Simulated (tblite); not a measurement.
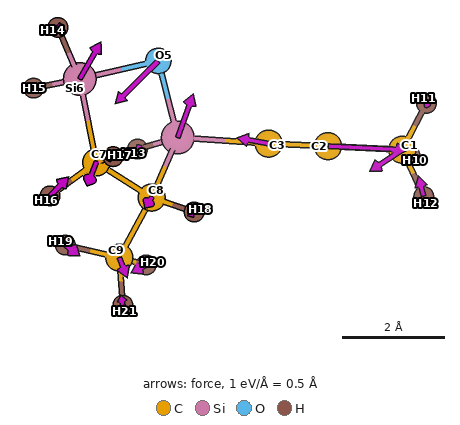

Starting geometry of C$_{6}$H$_{12}$OSi$_{2}$ with the computed forces as purple arrows. A ball-and-stick model, seen at a tilt.

All numbers below come from GFN2-xTB geometry optimisation, gas phase (tblite 0.8.0). 

> What follows when this structure is relaxed?

It isn't relaxed: the largest force vector, on a C atom, is 3.27 eV/Å. The final displacements have little in common with the starting forces (cosine between the two patterns 0.13). An H atom moves most after the best rigid fit: 1.62 Å. By element the largest moves are H 1.62 Å, O 0.58 Å, Si 0.45 Å, C 0.41 Å. Some distances before and after: O–Si 1.741 → 1.637 Å, C–Si 1.856 → 1.916 Å, C–C 1.500 → 1.445 Å, O–Si 1.695 → 1.645 Å. Bond angles that change, for instance: Si–O–Si 100.1° → 119.5°, Si–C–C 106.9° → 115.4°, H–C–H 114.8° → 109.0°. Among other motions, torsion angles change about C–Si by about 60°, O–Si by about 55°, C–C by about 40°. After 160 geometry steps the energy has fallen by 1.014 eV.

The GFN2-xTB geometry optimisation behind this (21 atoms in its input) took 2.8 s of wall time on one thread of Arm Neoverse N1, with a peak memory of 0.18 GiB. The host was shared, so the time is rough.
